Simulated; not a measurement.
# BN (model cell, started as rocksalt type): a soft mode frozen in, part 3 of 3

Aim: this structure of BN (model cell, started as rocksalt type) is to be tested for unstable modes, and one is followed downhill.

DFT PBEsol, scalar-relativistic, plane waves, PAW; PAW set soft_1.

So far. Step 5 (Energy along the mode, all amplitudes (two of the runs …): The lowest of the steps tried is the last one, at 0.6 Å, 973 meV/atom below the parent; the bottom of the well need not coincide with a step. Step 7 (The new phase in its own primitive cell): The forces vanish by symmetry and the pressure is 0.002 GPa, within the tolerances set. The cell now holds 5.86 Å³/atom. The relaxed cell has a = 3.605 Å (conventional setting).

The structure was built from a prototype and need not be the compound's stable phase.

## Step 8: Modes of the new phase, k-mesh 10×10×10

A relaxed structure may still be a saddle point, so its zone-centre modes are computed. The response to a homogeneous field gives the Born charges and the dielectric tensor, and its change with displacement the Raman tensors.

Contents of input.yaml:

```yaml
crystal:
  lattice:
    - [0.0, 1.8025441211, 1.8025441211]
    - [1.8025441211, 0.0, 1.8025441211]
    - [1.8025441211, 1.8025441211, 0.0]
  atoms:
    - { symbol: B, position: [0.5, 0.5, 0.5] }
    - { symbol: "N", position: [0.25, 0.25, 0.25] }
kpoints:
  mp_grid: { grid: [10, 10, 10] }
hamiltonian:
  xc: pbesol
  pseudopotentials: { kind: paw, paw: { folder: soft_1 }, xc_functional: pbe }
scf:
  occupations: { method: fixed }
output:
  eigenvalues: true
phonons:
  method: dfpt
  dielectric: true
  rigid_motions: translations
  raman: true
```

Command:

```bash
$ dft run input.yaml --threads 4 --pin off --max-ram 10240MiB --backend cpu --events-out ev --progress --plain --runs-dir out
```

Numbers of over 12 decimals in the logs are rounded to 6 here.

Output:

```text
[...]
Crystal: 2 atoms, lattice volume = 11.714 Å³
Basis set: ecut = 420 eV, 259 PW (Γ), exchange–correlation on 36×36×36 points (8 copies of the dense FFT grid, shifted against one another)
Bands: 8, of which v1, the nominal top of the filled ones, is band 4 counted from 1 (3 counted from 0)
Symmetry: 24 space group operations
k-points: 171 of 1000 (irreducible under 4 space group operations, time reversal used)
[...]
SCF iter   1: F=—  HF=-534.480418 eV  |F-HF|=—  |Δ(HF+E_count)|=         —  Δρ=1.41e-1  dr2=1.86e0  ethr=3.10e-3  ⟨swp⟩=3.9  Hψ=7793  notcnv=0  defer=290
[...]
SCF iter   8: F=-533.840221 eV  HF=-533.840221 eV  |F-HF|=0.00e0  |Δ(HF+E_count)|=  4.55e-11  Δρ=1.64e-7  dr2=1.98e-12  ethr=1.25e-12  ⟨swp⟩=5.4  Hψ=5564  notcnv=0
SCF 1 converged in 8 iterations: F = -533.840221 eV  dr2 = 1.98e-12
[...]
NSCF: frozen V_eff on 2 k-points
DFPT response loops at Γ: preconditioner auto → none (the input reference at scf.mixing.eps_inf says where Resta's filter doesn't serve); β = 0.50; Broyden in place of MSR1
── the response to a field inside a basis, on 12×12×12 k-points: an SCF that follows is theirs, and a resumed run solves both again ──
Bands: 5, of which v1, the nominal top of the filled ones, is band 4 counted from 1 (3 counted from 0)
k-points: 182
[...]
Eigensolver: Dense (182 Hₖ)
SCF iter   1: F=—  HF=-533.842435 eV  |F-HF|=—  |Δ(HF+E_count)|=         —  Δρ=5.15e-4  dr2=3.81e-6  ethr=1.00e-1
[...]
SCF iter   5: F=-533.842439 eV  HF=-533.842439 eV  |F-HF|=5.00e-12  |Δ(HF+E_count)|=  5.37e-10  Δρ=5.43e-7  dr2=1.03e-11  ethr=1.96e-11
SCF 1 converged in 5 iterations: F = -533.842439 eV  dr2 = 1.03e-11
[...]
SCF converged after 8 iterations
Free energy (F): -533.840221 eV
[...]
Internal energy: -533.840221 eV  (E = F + TS)
E sigma→0 (E₀):  -533.840221 eV
Fermi energy:    11.256791 eV
[...]
--- Band table (eV; the first three rows and the last of 171) ---
[...]
--- Phonons (Γ-DFPT): 2 representative perturbations + reference, on 171 of 1000 k-points (Σ response iterations 6) ---
  k mesh reduced under 4 symmetry operations, with k and −k counted as one. Each operation leaves every solved perturbation unchanged. A smaller set is not considered because the run solves the response to a homogeneous field
  ASR residual: 1.406e-5 → 0.000e0 eV/Å²; symmetrization residual: 2.481e-7 eV/Å²
  ASR residual per site (eV/Å²): 1.13e-5 1.41e-5
  Γ frequencies (cm⁻¹): 0.00 0.00 0.00 1045.24 1045.24 1045.24
  ε∞ (high-frequency dielectric tensor):
        4.632768    -0.000000    -0.000000
       -0.000000     4.632768     0.000000
       -0.000000     0.000000     4.632768
  ε⁰ (static dielectric tensor: ions relaxed, cell fixed):
        6.911765    -0.000000    -0.000000
       -0.000000     6.911765    -0.000000
       -0.000000    -0.000000     6.911765
  ε⁰ − ε∞ (ionic part):
        2.278997    -0.000000    -0.000000
       -0.000000     2.278997    -0.000000
       -0.000000    -0.000000     2.278997
  softest optical mode at Γ: 1045.24 cm⁻¹; the repairs (sum rule, projections) moved no ω² at Γ by more than (0.57 cm⁻¹)²
  Born effective charges Z* (e; rows j = field, columns β = displacement):
    site 0:
         1.90166   -0.00000   -0.00000
        -0.00000    1.90166    0.00000
        -0.00000    0.00000    1.90166
    site 1:
        -1.90166    0.00000    0.00000
         0.00000   -1.90166   -0.00000
         0.00000   -0.00000   -1.90166
  Z* charge neutrality: 3.627e-4 e pre-enforcement
  solved inside a basis spanned on kpoints, on 12×12×12 k-points transformed towards the longest dipole: ε∞ is read to err by 1.1e-2, Z* by 6.6e-3 e (field_mesh: kpoints solves on kpoints); Z* is corrected for what the basis lacks
  Raman tensors (in the event stream and the table raman_tensors.tsv): an entry may err by 7.0e-4 Å², one of the second-order susceptibility by 2.7e-3 pm/V (basis, points and sum rule); their sum over the sites missed zero by 1.301e-6 Å² ahead of its enforcement
  optical modes at Γ without the LO–TO term, one row a degenerate level:
      ω (cm⁻¹)  modes    IR ((D/Å)²/amu)  static Raman (Å⁴/amu)  depolarisation
       1045.24      3            41.0231                21.3025           0.750
  optical modes at Γ + LO–TO along q̂ = [1.0000, 0.0000, 0.0000]:
      ω (cm⁻¹)  modes    IR ((D/Å)²/amu)  static Raman (Å⁴/amu)  depolarisation
       1045.24      2            27.3487                14.2017           0.750
       1276.71      1            13.6744                14.9405           0.750
  optical modes at Γ + LO–TO along q̂ = [0.0000, 1.0000, 0.0000]:
      ω (cm⁻¹)  modes    IR ((D/Å)²/amu)  static Raman (Å⁴/amu)  depolarisation
       1045.24      2            27.3487                14.2017           0.750
       1276.71      1            13.6744                14.9405           0.750
  optical modes at Γ + LO–TO along q̂ = [0.0000, 0.0000, 1.0000]:
      ω (cm⁻¹)  modes    IR ((D/Å)²/amu)  static Raman (Å⁴/amu)  depolarisation
       1045.24      2            27.3487                14.2017           0.750
       1276.71      1            13.6744                14.9405           0.750
```

Wall time 15 s (4 threads of Intel Xeon Platinum 8375C at 2.90GHz (Ice Lake), shared host); peak memory 0.67 GiB.

Numbers from this step:

```
sum-rule residual before enforcement                    : 1.41e-5 eV/Å²
miss of the charge sum rule                             : 3.63e-4 e
estimated error of the dielectric tensor                : 0.01119
estimated error of the Born charges                     : 0.006588 e
point group                                             : -43m
highest optical mode at the zone centre (no LO-TO term) : 1045 cm⁻¹
lowest optical zone-centre mode                         : 1045 cm⁻¹
mean high-frequency dielectric constant                 : 4.633
largest Born charge (third of the trace)                : 1.902 e
mean static dielectric constant                         : 6.912
top of the zone-centre spectrum with the field          : 1277 cm⁻¹
```

Without the LO-TO term. Patterns of degenerate modes are one choice out of their space. Modes at Γ, with each element's share of the kinetic energy:

| mode | frequency (cm⁻¹) | symmetry | B % | N % |
| --- | --- | --- | --- | --- |
| 1 | 0.0 | acoustic | 44 | 56 |
| 2 | 0.0 | acoustic | 44 | 56 |
| 3 | 0.0 | acoustic | 44 | 56 |
| 4 | 1045.2 | T2 | 56 | 44 |
| 5 | 1045.2 | T2 | 56 | 44 |
| 6 | 1045.2 | T2 | 56 | 44 |

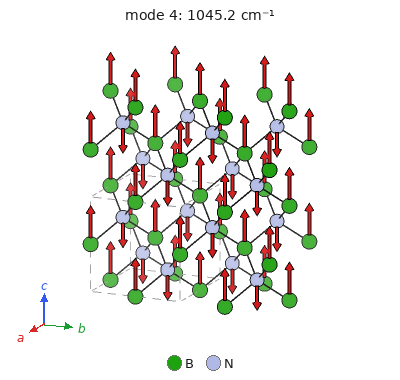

Displacement patterns of mode 4 at Γ; arrows are exaggerated. 1×2×2 conventional cells are drawn. Some periodic images of atoms are drawn too.

Optical modes at the zone centre, without and with the macroscopic field of the longitudinal modes; each column is sorted by frequency, so a row need not hold one and the same mode. Modes with and without the field, by row:

| rank among optical modes | no field (cm⁻¹) | q along (1, 0, 0) (cm⁻¹) |
| --- | --- | --- |
| 1 | 1045 | 1045 |
| 2 | 1045 | 1045 |
| 3 | 1045 | 1277 |

Born charge (rows field, columns displacement) (e), principal values of the symmetric part by kind of site:

| atom | atoms with these values | low | middle | high | mean |
| --- | --- | --- | --- | --- | --- |
| B1 | 1 | 1.90 | 1.90 | 1.90 | 1.90 |
| N2 | 1 | -1.90 | -1.90 | -1.90 | -1.90 |

In full for B1:

```
1.90 0.00 0.00
0.00 1.90 0.00
0.00 0.00 1.90
```

High-frequency dielectric tensor:

```
4.63 0.00 0.00
0.00 4.63 0.00
0.00 0.00 4.63
```

Static dielectric tensor (ions relaxed, fixed cell):

```
6.91 0.00 0.00
0.00 6.91 0.00
0.00 0.00 6.91
```

Transverse modes. Infrared lines, with heights relative to the strongest:

| position (cm⁻¹) | label | relative intensity |
| --- | --- | --- |
| 1045 | T2 | 100 |

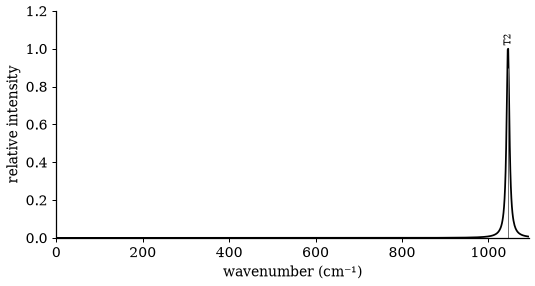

The infrared spectrum, broadened with Lorentzians of width 8 cm⁻¹; bars mark the lines.

Activity x (w_L - w)^4 (n + 1)/w, 532 nm, 300 K; modes without the macroscopic field alone. Raman lines, with heights relative to the strongest:

| position (cm⁻¹) | label | relative intensity |
| --- | --- | --- |
| 1045 | T2 | 100 |

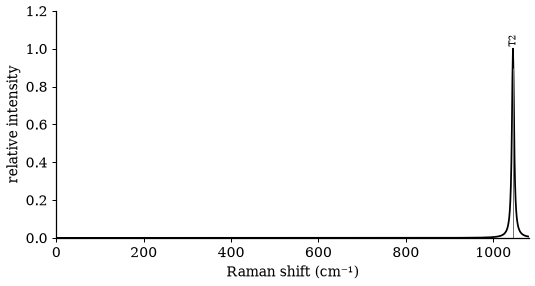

The Raman spectrum, broadened with Lorentzians of width 6 cm⁻¹; bars mark the lines.

Before it was imposed, the acoustic sum rule was missed by 1.4e-5 eV/Å² and the charge sum rule by 3.6e-4 e. Small misses are needed for a sound result but don't prove that mesh and cutoff are converged. The lowest optical mode is real, 1045 cm⁻¹.

## Step 9: Summary of results

- unstable mode of the parent: q = (0, 0, 0), 686i cm⁻¹
- depth at the lowest point sampled: 973 meV/atom
- largest atomic shift at that point: 0.6 Å
- space group reached (within 0.01 Å): F-43m
- energy gained over the parent (first relaxation, on the mesh of the frozen mode): 1684 meV/atom
- volume per atom, phase reached: 5.86 Å³
- gap on the k-mesh, phase reached: 4.29 eV
- lowest optical zone-centre mode, phase reached: 1045 cm⁻¹
- highest optical mode at the zone centre (no LO-TO term), phase reached: 1045 cm⁻¹

**Reading.** Along this mode the structure falls into F-43m, 1684 meV/atom below the parent. At the parent's cell the well is 972.5 meV/atom deep on the steps tried, with its lowest point at a shift of 0.6 Å. That is the last step tried, so the steps alone don't bracket the bottom of the well. Relaxing atoms and cell changes the gain by +711.02 meV/atom against the lowest step (energies at zero smearing). The new phase has no imaginary mode at the zone centre of its cell; other wavevectors were not checked. Of the 4 patterns followed to their end from this parent, this one reaches the lowest energy. Each path keeps the symmetry of its pattern, so a lower phase may lie along a pattern not tried. The PAW files were made for PBE and serve the other functionals too. The starting cell was built on a prototype and not taken from a measurement, so the phase need not exist.

[Logs are printed without paths, hosts, clocks, repeated set-up lines and the standing remarks that a program may print on its own settings, such as how far it seeks lower states.]

[Hosts, paths, dates, database ids (printed as entryN), source tags and the programs' standing remarks are cut or masked in the printed files.]
